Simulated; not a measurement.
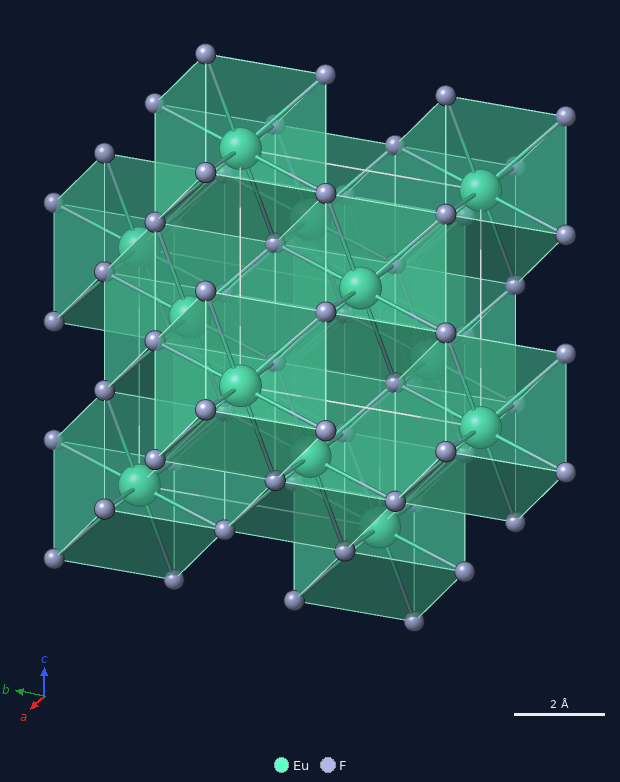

*The structure as given in the input (polyhedral view of the cell 4 times as large as that of the calculation, set on its symmetry axes, seen at an oblique angle; polyhedra are completed across the faces of the cell).*

# EuF2: geometry relaxation (part 1 of 3)

- system: EuF2 (Fm-3m, 3 atoms in the cell)
- method: DFT PBE+U, scalar-relativistic, plane waves, PAW, Ueff = 6 eV on Eu f, spin-polarised

The structure was built on a prototype by a generator; it need not be a known phase. Figures and captions count atoms from 1; the log counts them from 0 in places.

## The input
```yaml
crystal:
  lattice:
    - [0.0, 2.897999016, 2.897999016]
    - [2.897999016, 0.0, 2.897999016]
    - [2.897999016, 2.897999016, 0.0]
  atoms:
    - { symbol: Eu, position: [0.0, 0.0, 0.0], spin: 7.44 }
    - { symbol: F, position: [0.25, 0.25, 0.25] }
    - { symbol: F, position: [0.75, 0.75, 0.75] }
basis:
  ecutwfc: 420
kpoints:
  mp_grid: { grid: [8, 8, 8] }
hamiltonian:
  xc: pbe
  hubbard: { sites: [{ species: Eu, l: f, u_eff: 6.0 }] }
scf:
  occupations: { method: gaussian, width: 0.02 }
  lower_state_search: "off"
output:
  forces: true
  stress: true
  eigenvalues: true
  populations: true
  write_density: true
  write_potential: true
  elf: true
  volumetric_format: npy
magnetization:
  spin_polarized: true
relax:
  adjacent_minimum: "off"
  f_tol: 0.005
  max_steps: 80
  cell: { stress_tol: 0.05 }
checkpoint:
  read: start.run
  write: ck
  compress: false
  write_wavefunctions: false
  write_every: 100000
```

Hardware: 4 threads of Arm Neoverse V1, 24 GiB of memory available, shared host.

Launched with:
```bash
dft run input.yaml --threads 4 --pin off --max-ram 10240MiB --backend cpu --events-out ev --progress --plain --runs-dir out
```

## The program's output
```
Warning: checkpoint.read: spin seed differs: saved bffee7f78164…, current 6293872f8dde…; the loaded state replaces the seed-built initial guess (but the starting_ns of a DFT+U solve that opens without the state's occupation matrices), so the run may converge into the producing seed's basin, or, where the symmetry group that follows from this deck's starting moments and starting_ns does not hold the saved magnetisation, lose that magnetisation at its first build. Where atoms have moved since the state was saved, this difference can also decide whether moments are moved with them. A self-consistent run of this deck without the state starts from its starting moments and, under a DFT+U term, its starting_ns
Eu: projections on atomic orbitals take those of the free atom [Kr 4d10] 4f7 5s2 5p6 5d0 6s2, of charge +0.00 (hamiltonian.pseudopotentials.projection_atoms); the dataset's partial waves leave at most 1.0e-3 of an orbital's norm unspanned inside its sphere
F: projections on atomic orbitals take those of the free atom [He] 2s2 2p5, of charge +0.00 (hamiltonian.pseudopotentials.projection_atoms); the dataset's partial waves leave at most 1.6e-8 of an orbital's norm unspanned inside its sphere
Engine: dft, aarch64-unknown-linux-gnu
Pseudopotentials: kind: paw
Pseudopotential: Eu, paw, valence charge 17, recommended cutoff 420 eV (normal), Eu.paw
Pseudopotential: F, paw, valence charge 7, recommended cutoff 420 eV (normal), F.paw
Functional definition: PBE
  parameter kappa = 0.804
  parameter beta = 0.06672455060314922
  exchange = pbe_x(kappa = kappa, mu = beta*pi^2/3)
  correlation = pbe_c(beta = beta)
Crystal: 3 atoms, lattice volume = 48.677 Å³
Basis set: ecut = 420 eV, 941 PW (Γ), exchange–correlation on 60×60×60 points (8 copies of the dense FFT grid, shifted against one another)
Bands: 24, of which v1, the nominal top of the filled ones, is band 16 counted from 1 (15 counted from 0)
Symmetry: 48 space group operations
Space group: Fm-3m (ITA 225), of the structure as read, at distance tolerance 3.7e-5 Å
Magnetic group: BNS 225.116 (UNI 1618), of the structure as read, at distance tolerance 3.7e-5 Å
k-points: 29 of 512
Non-local potential: Eu, projectors of the file, l = 0: 3, l = 1: 2, l = 2: 2, l = 3: 3
Non-local potential: F, projectors of the file, l = 0: 2, l = 1: 2, l = 2: 1
PAW form: soft (Blöchl's): semilocal exchange-correlation on the pseudo side does not see the compensation charge
PAW one-centre angular grid: Eu, 590 points (default); XC on 64 Gauss nodes
PAW one-centre angular grid: F, 110 points (default); XC on 64 Gauss nodes
Initial density: read from a saved state, or passed on in memory by an earlier SCF of this step, an earlier step, the calling program or the single point that the run made first
Starting moments: Σ|m| = 7.44 μB on 1 of 3 sites; this step starts from the density that it was given
Initial wavefunctions: pseudopotential atomic-orbital guess
Functional: x = pbe(κ = 0.804, μ = 0.2195149727645171), c = pbe(β = 0.06672455060314922)
iter 1 solved again at ethr=7.85e-9 eV; its pass at ethr=3.10e-3 eV (dr2=2.43e-6 eV) is discarded
SCF iter   1: F=—  HF=-10388.804098 eV  |F-HF|=—  |Δ(HF+E_count)|=         —  Δρ=1.08e-5 (↑1.08e-5 ↓7.35e-6)  dr2=2.25e-8  dr2_m=1.36e-8  M=7.000 μB ∫|m|=7.057 μB  β_m=0.30  ethr=7.85e-9  ⟨swp⟩=4.3  Hψ=10741  notcnv=0
preconditioner: auto → none  [insulator: Δε(μ)=2.516 eV  Ē_g=16.831 eV  σ=0.020 eV  W_gap=1.00  n_scr=14 (ndim 8)  ℏωp=28.7 eV  f_vac=0.148  D(μ)=0.00/eV (n_scr^D=0)  ε∞_Penn≈3.9]
SCF iter   2: F=-10388.804098 eV  HF=-10388.804098 eV  |F-HF|=4.95e-8  |Δ(HF+E_count)|=   2.17e-7  Δρ=7.24e-6 (↑7.24e-6 ↓5.52e-6)  dr2=9.98e-9  dr2_m=7.73e-9  M=7.000 μB ∫|m|=7.057 μB  ethr=7.25e-11  ⟨swp⟩=8.7  Hψ=7943  notcnv=0
SCF 1 converged in 2 iterations: F = -10388.804098 eV  dr2 = 9.98e-9
  greatest PAW one-centre occupation: 1.000 electrons in one spin orbital (limit 2), on the Eu atom at site 0 (counted from 0), in its partial waves of l = 0
relax step   1: F+E_penalty+E_count = -10388.80409824 eV  Δ(F+E_penalty+E_count) = +0.000e0 eV  max|allowed force component| = 5.782e-18 eV/Å  Δτ_max = 0.0000 Å  P = +4.235 GPa  Ω = 48.677 Å³  (2 SCF iters, dr2 threshold 1.00e-7 eV, accepted)
Crystal: 3 atoms, lattice volume = 52.606 Å³
Basis set: ecut = 420 eV, 965 PW (Γ), exchange–correlation on 60×60×60 points (8 copies of the dense FFT grid, shifted against one another)
Initial density: handed on by an earlier stage of this run
Initial wavefunctions: those handed on with the density
iter 1 solved again at ethr=9.33e-5 eV; its pass at ethr=3.10e-3 eV (dr2=2.89e-2 eV) is discarded
SCF iter   1: F=—  HF=-10388.781182 eV  |F-HF|=—  |Δ(HF+E_count)|=         —  Δρ=1.52e-2 (↑1.52e-2 ↓1.05e-2)  dr2=2.68e-2  dr2_m=7.75e-2  M=7.000 μB ∫|m|=7.045 μB  β_m=0.30  ethr=9.33e-5  ⟨swp⟩=1.9  Hψ=8681  notcnv=0
preconditioner: auto → none  [insulator: Δε(μ)=2.264 eV  Ē_g=16.484 eV  σ=0.020 eV  W_gap=1.00  n_scr=14 (ndim 8)  ℏωp=27.6 eV  f_vac=0.182  D(μ)=0.00/eV (n_scr^D=0)  ε∞_Penn≈3.8]
SCF iter   2: F=—  HF=-10388.792289 eV  |F-HF|=—  |Δ(HF+E_count)|=   1.11e-2  Δρ=9.39e-3 (↑9.39e-3 ↓8.11e-3)  dr2=5.20e-3  dr2_m=3.64e-2  M=7.000 μB ∫|m|=7.049 μB  β_m=0.53  ethr=8.64e-5  ⟨swp⟩=3.3  Hψ=2778  notcnv=0
SCF iter   3: F=—  HF=-10388.812321 eV  |F-HF|=—  |Δ(HF+E_count)|=   2.00e-2  Δρ=3.54e-3 (↑3.54e-3 ↓2.26e-3)  dr2=1.11e-3  dr2_m=3.96e-3  M=7.000 μB ∫|m|=7.054 μB  β_m=0.52  ethr=1.68e-5  ⟨swp⟩=2.7  Hψ=3121  notcnv=0
SCF iter   4: F=—  HF=-10388.813813 eV  |F-HF|=—  |Δ(HF+E_count)|=   1.49e-3  Δρ=4.34e-4 (↑3.86e-4 ↓4.34e-4)  dr2=3.17e-5  dr2_m=7.36e-5  M=7.000 μB ∫|m|=7.057 μB  β_m=0.67  ethr=3.58e-6  ⟨swp⟩=2.6  Hψ=3106  notcnv=0
SCF iter   5: F=—  HF=-10388.813837 eV  |F-HF|=—  |Δ(HF+E_count)|=   2.42e-5  Δρ=2.44e-4 (↑2.00e-4 ↓2.44e-4)  dr2=6.61e-5  dr2_m=1.51e-6  M=7.000 μB ∫|m|=7.058 μB  β_m=0.55  ethr=1.02e-7  ⟨swp⟩=2.1  Hψ=2882  notcnv=0  defer=1
SCF iter   6: F=—  HF=-10388.813818 eV  |F-HF|=—  |Δ(HF+E_count)|=   1.94e-5  Δρ=5.27e-5 (↑5.27e-5 ↓1.62e-5)  dr2=5.76e-7  dr2_m=4.56e-7  M=7.000 μB ∫|m|=7.058 μB  β_m=0.66  ethr=1.02e-7  ⟨swp⟩=2.0  Hψ=2427  notcnv=0  defer=1
iter 7 did not close the SCF: its close was put off until two iterations running show no level that it waits for move by more than its bar (scf_convergence_deferred on its scf_iter line)
SCF iter   7: F=-10388.813818 eV  HF=-10388.813818 eV  |F-HF|=1.17e-8  |Δ(HF+E_count)|=   5.30e-8  Δρ=1.09e-5 (↑1.09e-5 ↓6.75e-6)  dr2=1.19e-8  dr2_m=3.56e-8  M=7.000 μB ∫|m|=7.059 μB  β_m=0.82  ethr=9.68e-10  ⟨swp⟩=12.1  Hψ=10493  notcnv=0
iter 8 did not close the SCF: its close was put off until two iterations running show no level that it waits for move by more than its bar (scf_convergence_deferred on its scf_iter line)
SCF iter   8: F=-10388.813818 eV  HF=-10388.813818 eV  |F-HF|=4.49e-10  |Δ(HF+E_count)|=   1.83e-8  Δρ=1.76e-6 (↑1.59e-6 ↓1.76e-6)  dr2=4.33e-10  dr2_m=1.27e-9  M=7.000 μB ∫|m|=7.059 μB  β_m=0.91  ethr=3.83e-11  ⟨swp⟩=6.1  Hψ=7847  notcnv=0
SCF iter   9: F=-10388.813818 eV  HF=-10388.813818 eV  |F-HF|=5.46e-12  |Δ(HF+E_count)|=  7.31e-10  Δρ=2.86e-7 (↑2.86e-7 ↓1.94e-7)  dr2=1.67e-11  dr2_m=2.62e-11  M=7.000 μB ∫|m|=7.059 μB  ethr=1.40e-12  ⟨swp⟩=5.6  Hψ=7345  notcnv=0
the search or the solves at the SCF's close seem to have found levels that the self-consistency loop had missed (the run counts 1). By its estimate they hold under 1e-12 electrons; where the run keeps them, the occupations were computed again with them
SCF 2 converged in 9 iterations: F = -10388.813818 eV  dr2 = 1.67e-11
  greatest PAW one-centre occupation: 0.999 electrons in one spin orbital (limit 2), on the Eu atom at site 0 (counted from 0), in its partial waves of l = 0
relax step   2: F+E_penalty+E_count = -10388.81381774 eV  Δ(F+E_penalty+E_count) = -9.719e-3 eV  max|allowed force component| = 4.202e-17 eV/Å  Δτ_max = 0.0000 Å  P = -2.004 GPa  Ω = 52.606 Å³  energy of the carried Pulay correction = -1.339e-2 eV  (9 SCF iters, dr2 threshold 3.00e-7 eV, accepted)
Crystal: 3 atoms, lattice volume = 51.276 Å³
iter 1 solved again at ethr=8.36e-6 eV; its pass at ethr=3.10e-3 eV (dr2=2.59e-3 eV) is discarded
SCF iter   1: F=—  HF=-10388.823162 eV  |F-HF|=—  |Δ(HF+E_count)|=         —  Δρ=4.93e-3 (↑4.93e-3 ↓3.42e-3)  dr2=2.53e-3  dr2_m=7.99e-3  M=7.000 μB ∫|m|=7.063 μB  β_m=0.30  ethr=8.36e-6  ⟨swp⟩=2.1  Hψ=8156  notcnv=0
preconditioner: auto → none  [insulator: Δε(μ)=2.599 eV  Ē_g=16.596 eV  σ=0.020 eV  W_gap=1.00  n_scr=14 (ndim 8)  ℏωp=27.9 eV  f_vac=0.149  D(μ)=0.00/eV (n_scr^D=0)  ε∞_Penn≈3.8]
SCF iter   2: F=—  HF=-10388.824675 eV  |F-HF|=—  |Δ(HF+E_count)|=   1.51e-3  Δρ=3.08e-3 (↑3.08e-3 ↓2.65e-3)  dr2=5.25e-4  dr2_m=3.80e-3  M=7.000 μB ∫|m|=7.062 μB  β_m=0.54  ethr=8.15e-6  ⟨swp⟩=2.6  Hψ=2555  notcnv=0
SCF iter   3: F=—  HF=-10388.827052 eV  |F-HF|=—  |Δ(HF+E_count)|=   2.38e-3  Δρ=1.11e-3 (↑1.11e-3 ↓6.58e-4)  dr2=1.15e-4  dr2_m=3.58e-4  M=7.000 μB ∫|m|=7.060 μB  β_m=0.52  ethr=1.69e-6  ⟨swp⟩=2.1  Hψ=2753  notcnv=0  defer=1
SCF iter   4: F=—  HF=-10388.827172 eV  |F-HF|=—  |Δ(HF+E_count)|=   1.21e-4  Δρ=1.32e-4 (↑1.07e-4 ↓1.32e-4)  dr2=4.14e-6  dr2_m=5.97e-6  M=7.000 μB ∫|m|=7.059 μB  β_m=0.66  ethr=3.71e-7  ⟨swp⟩=2.7  Hψ=2674  notcnv=0  defer=1
SCF iter   5: F=—  HF=-10388.827175 eV  |F-HF|=—  |Δ(HF+E_count)|=   3.00e-6  Δρ=8.99e-5 (↑7.47e-5 ↓8.99e-5)  dr2=8.56e-6  dr2_m=2.75e-7  M=7.000 μB ∫|m|=7.058 μB  β_m=0.54  ethr=1.34e-8  ⟨swp⟩=2.0  Hψ=2285  notcnv=0  defer=1
iter 6 did not close the SCF: its close was put off until two iterations running show no level that it waits for move by more than its bar (scf_convergence_deferred on its scf_iter line)
SCF iter   6: F=-10388.827173 eV  HF=-10388.827173 eV  |F-HF|=3.44e-8  |Δ(HF+E_count)|=   2.56e-6  Δρ=1.91e-5 (↑1.91e-5 ↓6.22e-6)  dr2=6.66e-8  dr2_m=6.33e-8  M=7.000 μB ∫|m|=7.058 μB  β_m=0.68  ethr=9.68e-10  ⟨swp⟩=8.7  Hψ=10914  notcnv=0
SCF iter   7: F=-10388.827173 eV  HF=-10388.827173 eV  |F-HF|=1.65e-9  |Δ(HF+E_count)|=   5.11e-9  Δρ=3.35e-6 (↑2.62e-6 ↓3.35e-6)  dr2=8.91e-10  dr2_m=3.93e-9  M=7.000 μB ∫|m|=7.058 μB  ethr=2.15e-10  ⟨swp⟩=6.4  Hψ=8099  notcnv=0
SCF 3 converged in 7 iterations: F = -10388.827173 eV  dr2 = 8.91e-10
relax step   3: F+E_penalty+E_count = -10388.82717256 eV  Δ(F+E_penalty+E_count) = -1.335e-2 eV  max|allowed force component| = 5.975e-17 eV/Å  Δτ_max = 0.0000 Å  P = -0.118 GPa  Ω = 51.276 Å³  energy of the carried Pulay correction = -8.977e-3 eV  (7 SCF iters, dr2 threshold 3.00e-7 eV, accepted)
Crystal: 3 atoms, lattice volume = 51.195 Å³
iter 1 solved again at ethr=3.36e-8 eV; its pass at ethr=3.10e-3 eV (dr2=1.04e-5 eV) is discarded
SCF iter   1: F=—  HF=-10388.827459 eV  |F-HF|=—  |Δ(HF+E_count)|=         —  Δρ=3.06e-4 (↑3.06e-4 ↓2.12e-4)  dr2=9.79e-6  dr2_m=3.07e-5  M=7.000 μB ∫|m|=7.058 μB  β_m=0.30  ethr=3.36e-8  ⟨swp⟩=2.0  Hψ=7650  notcnv=0
preconditioner: auto → none  [insulator: Δε(μ)=2.543 eV  Ē_g=16.607 eV  σ=0.020 eV  W_gap=1.00  n_scr=14 (ndim 8)  ℏωp=27.9 eV  f_vac=0.149  D(μ)=0.00/eV (n_scr^D=0)  ε∞_Penn≈3.8]
SCF iter   2: F=—  HF=-10388.827465 eV  |F-HF|=—  |Δ(HF+E_count)|=   5.84e-6  Δρ=1.90e-4 (↑1.90e-4 ↓1.64e-4)  dr2=2.03e-6  dr2_m=1.45e-5  M=7.000 μB ∫|m|=7.058 μB  β_m=0.54  ethr=3.16e-8  ⟨swp⟩=2.0  Hψ=1769  notcnv=0
SCF iter   3: F=—  HF=-10388.827474 eV  |F-HF|=—  |Δ(HF+E_count)|=   9.16e-6  Δρ=7.19e-5 (↑7.19e-5 ↓4.15e-5)  dr2=4.96e-7  dr2_m=1.48e-6  M=7.000 μB ∫|m|=7.058 μB  β_m=0.52  ethr=6.56e-9  ⟨swp⟩=2.0  Hψ=2281  notcnv=0
SCF iter   4: F=—  HF=-10388.827474 eV  |F-HF|=—  |Δ(HF+E_count)|=   4.61e-7  Δρ=9.20e-6 (↑8.85e-6 ↓9.20e-6)  dr2=2.81e-8  dr2_m=3.18e-8  M=7.000 μB ∫|m|=7.058 μB  β_m=0.64  ethr=1.13e-10  ⟨swp⟩=8.1  Hψ=9787  notcnv=0
SCF iter   5: F=—  HF=-10388.827474 eV  |F-HF|=—  |Δ(HF+E_count)|=   1.88e-8  Δρ=7.72e-6 (↑6.45e-6 ↓7.72e-6)  dr2=6.08e-8  dr2_m=2.22e-9  M=7.000 μB ∫|m|=7.058 μB  β_m=0.52  ethr=9.08e-11  ⟨swp⟩=8.8  Hψ=8347  notcnv=0
SCF iter   6: F=-10388.827474 eV  HF=-10388.827474 eV  |F-HF|=4.37e-11  |Δ(HF+E_count)|=   1.80e-8  Δρ=1.09e-6 (↑1.09e-6 ↓4.82e-7)  dr2=1.12e-10  dr2_m=2.72e-10  M=7.000 μB ∫|m|=7.058 μB  ethr=9.08e-11  ⟨swp⟩=6.3  Hψ=8098  notcnv=0
SCF 4 converged in 6 iterations: F = -10388.827474 eV  dr2 = 1.12e-10
relax step   4: F+E_penalty+E_count = -10388.82747430 eV  Δ(F+E_penalty+E_count) = -3.017e-4 eV  max|allowed force component| = 2.274e-17 eV/Å  Δτ_max = 0.0000 Å  P = +0.003 GPa  Ω = 51.195 Å³  energy of the carried Pulay correction = -8.704e-3 eV  (6 SCF iters, dr2 threshold 3.49e-8 eV, accepted)
Initial wavefunctions: pseudopotential atomic-orbital guess (no wavefunctions were taken with the density)
iter 1 solved again at ethr=1.28e-7 eV; its pass at ethr=3.10e-3 eV (dr2=3.97e-5 eV) is discarded
```

The PBE+U cell relaxation behind this (3 atoms in its input) took 14 s (wall time) on 4 threads of Arm Neoverse V1. The machine was shared, and the program was a development build.
